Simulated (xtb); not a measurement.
**GFN0-xTB run of CH7CrN3 (Cr(CH)(NH2)3)**

Aim: the energy change on altering one bond length of CH7CrN3 (Cr(CH)(NH2)3) at GFN0-xTB, from 2 runs. 

The results are computed with xtb 6.7.1.

3 further runs of the same task are left out: 3 set aside as unsound or not needed.

## 1. Starting point

CH7CrN3 has 12 atoms, charge 0, and is taken as a singlet. As SMILES, `[CH]#[Cr]([NH2])([NH2])[NH2]`. The shape comes from GFN2-xTB, which is rough for such elements, and wasn't checked as a minimum. This is one conformer, not always the lowest.

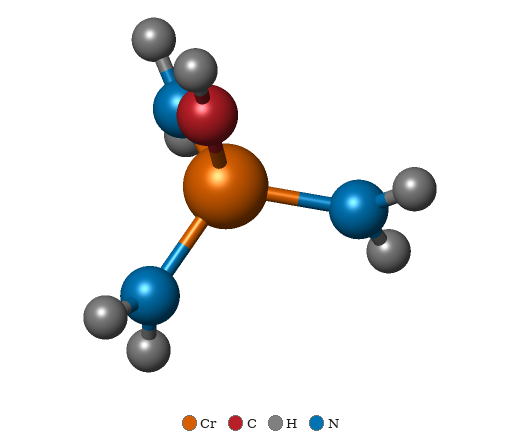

The structure, seen from a chosen angle (chromium orange, carbon red, hydrogen grey, nitrogen blue).

## 2. Energy and forces at GFN0-xTB

Input file detailed.inp:

```
$chrg 0
$spin 0
$end
```

Input file struc.xyz:

```xyz
12
Cr(CH)(NH2)3
Cr     0.00007000     0.00104000     0.06397000
C     -0.00444000     0.01596000     1.78308000
H     -0.00690000     0.02086000     2.86268000
N      1.77811000    -0.03809000    -0.37066000
H      2.04538000    -0.05370000    -1.35857000
H      2.63495000    -0.04950000     0.17241000
N     -0.85854000     1.55382000    -0.38890000
H     -1.27469000     2.30728000     0.14810000
H     -0.98420000     1.78213000    -1.37863000
N     -0.91652000    -1.52478000    -0.36468000
H     -1.36068000    -2.25450000     0.18253000
H     -1.05255000    -1.76053000    -1.35134000
```

The run is started by

```console
xtb struc.xyz --gfn 0 -I detailed.inp --grad > struc.out
```

The log of the run:

```text
* xtb version 6.7.1
[...]
          :  # basis functions                  40          :
[...]
          :  # electrons                        32          :
[...]
 Zeroth order Hamiltonian       ...        0 min,  0.000 sec ( 11.989%)
[...]
         ::                     SUMMARY                     ::
         :::::::::::::::::::::::::::::::::::::::::::::::::::::
         :: total energy             -17.056960172990 Eh    ::
         :: gradient norm              0.048240572697 Eh/a0 ::
         :: HOMO-LUMO gap              3.859140003071 eV    ::
         ::.................................................::
         :: H0 energy                -16.901403674074 Eh    ::
         :: repulsion energy           0.222789980162 Eh    ::
         :: electrostat energy        -0.374870436926 Eh    ::
         :: -> Gsolv                   0.000000000000 Eh    ::
         ::    -> Gsasa                0.000000000000 Eh    ::
         ::    -> Gshift               0.000000000000 Eh    ::
         :: dispersion energy         -0.003476042153 Eh    ::
         :: short-range corr.         -0.000000000000 Eh    ::
         :: add. restraining           0.000000000000 Eh    ::
         :: total charge               0.000000000000 e     ::
         :::::::::::::::::::::::::::::::::::::::::::::::::::::
[...]
        16        2.0000           -0.4041269             -10.9969 (HOMO)
        17                         -0.2623061              -7.1377 (LUMO)
[...]
     #   Z          covCN         q      C6AA      α(0)
     1  24 Cr       3.218     2.330   204.117    34.058
     2   6 C        1.781    -0.802    65.950    13.112
     3   1 H        0.926     0.325     0.638     1.249
     4   7 N        2.507    -1.583    94.015    14.512
     5   1 H        0.860     0.457     0.388     0.976
     6   1 H        0.860     0.508     0.325     0.893
     7   7 N        2.507    -1.583    94.020    14.513
     8   1 H        0.860     0.508     0.325     0.893
     9   1 H        0.860     0.457     0.388     0.975
    10   7 N        2.507    -1.583    94.020    14.513
    11   1 H        0.860     0.508     0.325     0.893
    12   1 H        0.860     0.457     0.388     0.976
[...]
     #   Z sym  total        # sym  WBO       # sym  WBO       # sym  WBO
 ---------------------------------------------------------------------------
     1  24 Cr   4.380 --     2 C    2.294     4 N    0.704    10 N    0.704
                             7 N    0.703
     2   6 C    3.469 --     1 Cr   2.294     3 H    0.995
     3   1 H    1.013 --     2 C    0.995
     4   7 N    2.789 --     5 H    0.990     6 H    0.988     1 Cr   0.704
     5   1 H    0.998 --     4 N    0.990
     6   1 H    1.004 --     4 N    0.988
     7   7 N    2.788 --     9 H    0.990     8 H    0.988     1 Cr   0.703
     8   1 H    1.004 --     7 N    0.988
     9   1 H    0.998 --     7 N    0.990
    10   7 N    2.789 --    12 H    0.990    11 H    0.988     1 Cr   0.704
    11   1 H    1.004 --    10 N    0.988
    12   1 H    0.998 --    10 N    0.990
[...]
          | TOTAL ENERGY              -17.056960172990 Eh   |
          | GRADIENT NORM               0.048240572697 Eh/α |
          | HOMO-LUMO GAP               3.859140003071 eV   |
           -------------------------------------------------
[...]
```

Standard error:

```text
normal termination of xtb
```

It took 0.039 s on 1 thread of Intel Xeon Platinum 8488C (Sapphire Rapids), shared host.

## 3. The distorted shape at the same level

Input file .CHRG:

```
0
```

Input file .UHF:

```
0
```

Input file input.xyz:

```xyz
12

Cr    -0.213751     0.013528     0.854317
C     -0.218261     0.028448     2.573427
H     -0.220721     0.033348     3.653027
N      1.564289    -0.025602     0.419687
H      2.045380    -0.053700    -1.358570
H      2.421129    -0.037012     0.962757
N     -1.072361     1.566308     0.401447
H     -1.488511     2.319768     0.938447
H     -1.198021     1.794618    -0.588283
N     -1.130341    -1.512292     0.425667
H     -1.574501    -2.242012     0.972877
H     -1.266371    -1.748042    -0.560993
```

The run is started by

```console
xtb input.xyz --gfn 0 --grad --json | tee input.out
```

The log of the run, cut to the lines that bear on the results:

```text
* xtb version 6.7.1
[...]
          :  # basis functions                  40          :
[...]
          :  # electrons                        32          :
[...]
 Zeroth order Hamiltonian       ...        0 min,  0.000 sec ( 12.189%)
[...]
         ::                     SUMMARY                     ::
         :::::::::::::::::::::::::::::::::::::::::::::::::::::
         :: total energy             -16.949282660260 Eh    ::
         :: gradient norm              0.064376735895 Eh/a0 ::
         :: HOMO-LUMO gap              0.716934097230 eV    ::
         ::.................................................::
         :: H0 energy                -16.763908444285 Eh    ::
         :: repulsion energy           0.204147459809 Eh    ::
         :: electrostat energy        -0.385880990194 Eh    ::
         :: -> Gsolv                   0.000000000000 Eh    ::
         ::    -> Gsasa                0.000000000000 Eh    ::
         ::    -> Gshift               0.000000000000 Eh    ::
         :: dispersion energy         -0.003640685590 Eh    ::
         :: short-range corr.         -0.000000000000 Eh    ::
         :: add. restraining           0.000000000000 Eh    ::
         :: total charge              -0.000000000000 e     ::
         :::::::::::::::::::::::::::::::::::::::::::::::::::::
[...]
        16        2.0000           -0.4038776             -10.9901 (HOMO)
        17        0.0000           -0.3775308             -10.2731 (LUMO)
[...]
          | TOTAL ENERGY              -16.949282660260 Eh   |
          | GRADIENT NORM               0.064376735895 Eh/α |
          | HOMO-LUMO GAP               0.716934097230 eV   |
           -------------------------------------------------
[...]
```

Standard error:

```text
normal termination of xtb
```

Wall time 0.039 s (1 thread of Intel Xeon Platinum 8488C (Sapphire Rapids), shared host).

## 4. Outcome

Level: GFN0-xTB.

| quantity | value |
| --- | --- |
| first shape: total energy | -17.05696 Eh |
| first shape: dipole moment | 8.94 D |
| first shape: HOMO energy | -11.00 eV |
| first shape: LUMO energy | -7.14 eV |
| first shape: HOMO–LUMO gap | 3.86 eV |
| first shape: dispersion energy | -9.13 kJ/mol |
| first shape: largest force on an atom | 1.805 eV/Å |
| first shape: mean polarisability (D4 model) | 97.6 bohr³ |
| distorted shape: total energy | -16.94928 Eh |
| distorted shape: dipole moment | 5.31 D |
| distorted shape: HOMO energy | -10.99 eV |
| distorted shape: LUMO energy | -10.27 eV |
| distorted shape: HOMO–LUMO gap | 0.72 eV |
| distorted shape: dispersion energy | -9.56 kJ/mol |
| distorted shape: largest force on an atom | 2.481 eV/Å |
| distorted shape: mean polarisability (D4 model) | 98.6 bohr³ |
| energy change with the N4–H5 bond stretched from 1.024 to 1.842 Å | 2.930 eV |

**Reading.** With the N4–H5 bond stretched from 1.024 to 1.842 Å the energy rises by 2.93 eV (283 kJ/mol). The first shape isn't relaxed at this level, so the change isn't measured from a minimum. The largest force (first shape) is 1.80 eV/Å: the shape isn't a stationary point for this species at this level.
